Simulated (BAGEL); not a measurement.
**doublet C2H5AlS+ at 3 levels**

Wanted: a comparison of 3 runs (ROHF/6-31G*, ROHF/cc-pVDZ, UHF/cc-pVDZ) of doublet C2H5AlS+. 

Program for the calculation: BAGEL 1.2.2.

### Step 1. The system as given

The species is C2H5AlS+ (9 atoms), meant as a doublet with charge +1. SMILES of the parent species: `C=C[S][AlH2]`. The shape comes from GFN2-xTB, which is rough for such elements, and wasn't checked as a minimum. That shape belongs to the parent species and isn't relaxed for this state.

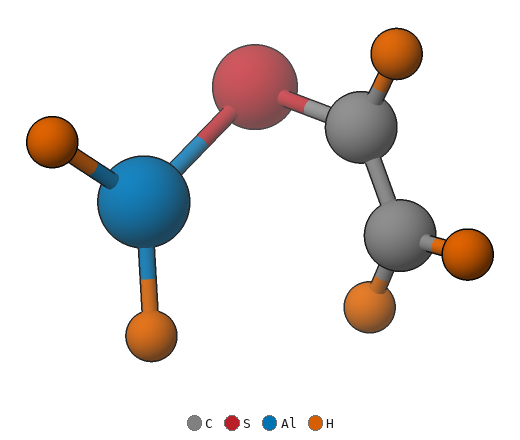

The structure, seen from a chosen angle (carbon grey, sulfur red, aluminium blue, hydrogen orange).

### Step 2. The energy at ROHF/6-31G(d) (density fitting with qzvpp-jkfit, spherical functions) (run 1)

Input file calc.json:

```json
{ "bagel": [

{
  "title": "molecule",
  "basis": "6-31gs.json",
  "df_basis": "qzvpp-jkfit",
  "angstrom": true,
  "geometry": [
    { "atom": "C", "xyz": [      -0.516030,       1.132670,       0.559000 ] },
    { "atom": "C", "xyz": [       0.745170,       0.779020,       0.341030 ] },
    { "atom": "S", "xyz": [       1.437720,      -0.795770,       0.820380 ] },
    { "atom": "Al", "xyz": [      -0.031090,      -1.535760,      -0.636000 ] },
    { "atom": "H", "xyz": [      -0.871430,       2.115590,       0.295890 ] },
    { "atom": "H", "xyz": [      -1.211430,       0.473780,       1.059710 ] },
    { "atom": "H", "xyz": [       1.468660,       1.462100,      -0.080960 ] },
    { "atom": "H", "xyz": [      -1.540960,      -1.613220,      -0.371210 ] },
    { "atom": "H", "xyz": [       0.519400,      -2.018410,      -1.987840 ] }
  ]
},

{ "title": "rohf", "charge": 1, "nopen": 1 },

{ "title": "print", "file": "orbitals.molden", "orbitals": true }

]}
```

The basis set 6-31G* is read from a file made from the Basis Set Exchange's data (not shown).

On the command line:

```console
$ BAGEL_NUM_THREADS=1 BAGEL calc.json > calc.out
```

Output:

```text
* using 1 threads per process

  ===============================================================
  ===============================================================

  *** Geometry ***

  { "atom" : "C", "xyz" : [     -0.975155,      2.140436,      1.056357 ] },
  { "atom" : "C", "xyz" : [      1.408167,      1.472134,      0.644453 ] },
  { "atom" : "S", "xyz" : [      2.716897,     -1.503787,      1.550294 ] },
  { "atom" : "Al", "xyz" : [     -0.058752,     -2.902166,     -1.201866 ] },
  { "atom" : "H", "xyz" : [     -1.646764,      3.997886,      0.559151 ] },
  { "atom" : "H", "xyz" : [     -2.289271,      0.895314,      2.002562 ] },
  { "atom" : "H", "xyz" : [      2.775365,      2.762969,     -0.152992 ] },
  { "atom" : "H", "xyz" : [     -2.911992,     -3.048544,     -0.701485 ] },
  { "atom" : "H", "xyz" : [      0.981524,     -3.814242,     -3.756473 ] },

  Number of auxiliary basis functions:      496

  Since a DF basis is specified, we compute 2- and 3-index integrals:
    o Being stored without compression. Storage requirement is 0.022 GB

  Number of basis functions:       74
  Number of electrons      :       46

    * METHOD: MOLECULE                             0.21

  *** Open-shell HF ***

  === Nuclear Repulsion ===
   188.5558850690

      * DIIS with orbital gradients will be used.

  === ROHF iteration (6-31gs.json) ===
      0       -717.65306371          0.02238751           0.10
      1       -717.72925244          0.00871819           0.09
      2       -717.74152164          0.00460514           0.09
      3       -717.74578111          0.00172945           0.09
      4       -717.74791083          0.00090127           0.09
      5       -717.74899707          0.00053565           0.09
[... 18 lines of this table left out ...]
     24       -717.75004354          0.00000001           0.11
     25       -717.75004355          0.00000001           0.10
    * SCF iteration converged.

    * S^2 (ROHF) is 0.7500

    * Permanent dipole moment:
           (    0.106855,    -0.386022,    -0.255624) a.u.

    * METHOD: ROHF                                 2.69

    * METHOD: PRINT                                0.01

  ===============================================================
```

Wall time 3.3 s (1 thread of Arm Neoverse V2, shared host); peak memory 0.11 GiB.

### Step 3. A single-point energy at ROHF/cc-pVDZ (density fitting with qzvpp-jkfit) (run 2)

Input file job.json:

```json
{ "bagel": [

{
  "title": "molecule",
  "basis": "cc-pvdz.json",
  "df_basis": "qzvpp-jkfit",
  "angstrom": true,
  "geometry": [
    { "atom": "C", "xyz": [      -0.516030,       1.132670,       0.559000 ] },
    { "atom": "C", "xyz": [       0.745170,       0.779020,       0.341030 ] },
    { "atom": "S", "xyz": [       1.437720,      -0.795770,       0.820380 ] },
    { "atom": "Al", "xyz": [      -0.031090,      -1.535760,      -0.636000 ] },
    { "atom": "H", "xyz": [      -0.871430,       2.115590,       0.295890 ] },
    { "atom": "H", "xyz": [      -1.211430,       0.473780,       1.059710 ] },
    { "atom": "H", "xyz": [       1.468660,       1.462100,      -0.080960 ] },
    { "atom": "H", "xyz": [      -1.540960,      -1.613220,      -0.371210 ] },
    { "atom": "H", "xyz": [       0.519400,      -2.018410,      -1.987840 ] }
  ]
},

{ "title": "rohf", "charge": 1, "nopen": 1 },

{ "title": "print", "file": "orbitals.molden", "orbitals": true }

]}
```

The basis set cc-pVDZ is read from a file made from the Basis Set Exchange's data (not shown).

On the command line:

```console
$ BAGEL_NUM_THREADS=1 BAGEL job.json > job.out
```

Output:

```text
* using 1 threads per process

  ===============================================================
  ===============================================================

  *** Geometry ***

  { "atom" : "C", "xyz" : [     -0.975155,      2.140436,      1.056357 ] },
  { "atom" : "C", "xyz" : [      1.408167,      1.472134,      0.644453 ] },
  { "atom" : "S", "xyz" : [      2.716897,     -1.503787,      1.550294 ] },
  { "atom" : "Al", "xyz" : [     -0.058752,     -2.902166,     -1.201866 ] },
  { "atom" : "H", "xyz" : [     -1.646764,      3.997886,      0.559151 ] },
  { "atom" : "H", "xyz" : [     -2.289271,      0.895314,      2.002562 ] },
  { "atom" : "H", "xyz" : [      2.775365,      2.762969,     -0.152992 ] },
  { "atom" : "H", "xyz" : [     -2.911992,     -3.048544,     -0.701485 ] },
  { "atom" : "H", "xyz" : [      0.981524,     -3.814242,     -3.756473 ] },

  Number of auxiliary basis functions:      496

  Since a DF basis is specified, we compute 2- and 3-index integrals:
    o Being stored without compression. Storage requirement is 0.031 GB

  Number of basis functions:       89
  Number of electrons      :       46

    * METHOD: MOLECULE                             0.22

  *** Open-shell HF ***

  === Nuclear Repulsion ===
   188.5558850690

      * DIIS with orbital gradients will be used.

  === ROHF iteration (cc-pvdz.json) ===
      0       -717.65277885          0.02329077           0.12
      1       -717.75501472          0.01217765           0.12
      2       -717.77673334          0.00685777           0.12
      3       -717.78603078          0.00172187           0.12
      4       -717.78823571          0.00074542           0.12
      5       -717.78895371          0.00040122           0.12
[... 18 lines of this table left out ...]
     24       -717.78940542          0.00000001           0.12
     25       -717.78940543          0.00000001           0.12
    * SCF iteration converged.

    * S^2 (ROHF) is 0.7500

    * Permanent dipole moment:
           (    0.104428,    -0.406814,    -0.252637) a.u.

    * METHOD: ROHF                                 3.22

    * METHOD: PRINT                                0.01

  ===============================================================
```

It took 3.6 s on 1 thread of Arm Neoverse V2, shared host; peak memory 0.13 GiB.

### Step 4. A single-point energy at UHF/cc-pVDZ (density fitting with qzvpp-jkfit) (run 3)

Input file calc.json:

```json
{ "bagel" : [

{
  "title" : "molecule",
  "basis" : "cc-pvdz.json",
  "df_basis" : "qzvpp-jkfit",
  "angstrom" : "true",
  "geometry" : [
    { "atom" : "C", "xyz" : [   -0.516030,    1.132670,    0.559000 ] },
    { "atom" : "C", "xyz" : [    0.745170,    0.779020,    0.341030 ] },
    { "atom" : "S", "xyz" : [    1.437720,   -0.795770,    0.820380 ] },
    { "atom" : "Al", "xyz" : [   -0.031090,   -1.535760,   -0.636000 ] },
    { "atom" : "H", "xyz" : [   -0.871430,    2.115590,    0.295890 ] },
    { "atom" : "H", "xyz" : [   -1.211430,    0.473780,    1.059710 ] },
    { "atom" : "H", "xyz" : [    1.468660,    1.462100,   -0.080960 ] },
    { "atom" : "H", "xyz" : [   -1.540960,   -1.613220,   -0.371210 ] },
    { "atom" : "H", "xyz" : [    0.519400,   -2.018410,   -1.987840 ] }
  ]
},
{ "title" : "uhf", "charge" : 1, "nopen" : 1 },
{ "title" : "print", "file" : "orbitals.molden", "orbitals" : "true" }

]}
```

The basis set cc-pVDZ is read from a file made from the Basis Set Exchange's data (not shown).

On the command line:

```console
$ BAGEL_NUM_THREADS=1 BAGEL calc.json > calc.out
```

Output:

```text
* using 1 threads per process

  ===============================================================
  ===============================================================

  *** Geometry ***

  { "atom" : "C", "xyz" : [     -0.975155,      2.140436,      1.056357 ] },
  { "atom" : "C", "xyz" : [      1.408167,      1.472134,      0.644453 ] },
  { "atom" : "S", "xyz" : [      2.716897,     -1.503787,      1.550294 ] },
  { "atom" : "Al", "xyz" : [     -0.058752,     -2.902166,     -1.201866 ] },
  { "atom" : "H", "xyz" : [     -1.646764,      3.997886,      0.559151 ] },
  { "atom" : "H", "xyz" : [     -2.289271,      0.895314,      2.002562 ] },
  { "atom" : "H", "xyz" : [      2.775365,      2.762969,     -0.152992 ] },
  { "atom" : "H", "xyz" : [     -2.911992,     -3.048544,     -0.701485 ] },
  { "atom" : "H", "xyz" : [      0.981524,     -3.814242,     -3.756473 ] },

  Number of auxiliary basis functions:      496

  Since a DF basis is specified, we compute 2- and 3-index integrals:
    o Being stored without compression. Storage requirement is 0.031 GB

  Number of basis functions:       89
  Number of electrons      :       46

    * METHOD: MOLECULE                             0.22

  *** Open-shell HF ***

  === Nuclear Repulsion ===
   188.5558850690

      * DIIS with orbital gradients will be used.

  === UHF iteration (cc-pvdz.json) ===
      0       -717.65277885          0.02329077           0.12
      1       -717.76159727          0.01191829           0.12
      2       -717.78418622          0.00642813           0.12
      3       -717.79224112          0.00155927           0.12
      4       -717.79460296          0.00059326           0.12
      5       -717.79519686          0.00031677           0.12
[... 19 lines of this table left out ...]
     25       -717.79587990          0.00000001           0.12
     26       -717.79587990          0.00000001           0.12
    * SCF iteration converged.

    * S^2 (UHF) is 0.8328

    * Permanent dipole moment:
           (    0.097707,    -0.416988,    -0.241440) a.u.

    * METHOD: UHF                                  3.32

    * METHOD: PRINT                                0.01

  ===============================================================
```

It took 3.9 s on 1 thread of Arm Neoverse V2, shared host; peak memory 0.13 GiB.

### Step 5. All runs side by side

```csv
run,level,energy (Eh),⟨S²⟩,wall time
1,"ROHF/6-31G* (density fitting with qzvpp-jkfit, spherical functions)",-717.750044,0.750,3.3 s
2,ROHF/cc-pVDZ (density fitting with qzvpp-jkfit),-717.789405,0.750,3.6 s
3,UHF/cc-pVDZ (density fitting with qzvpp-jkfit),-717.795880,0.833,3.9 s
```

### Step 6. What came out

| quantity | value |
| --- | --- |
| run 3: total energy | -717.79588 Eh |
| run 3: ⟨S²⟩ | 0.833 |

What this shows: Over the runs the total energy spans 1.247 eV. All runs together took 11 s, the longest 3.9 s.
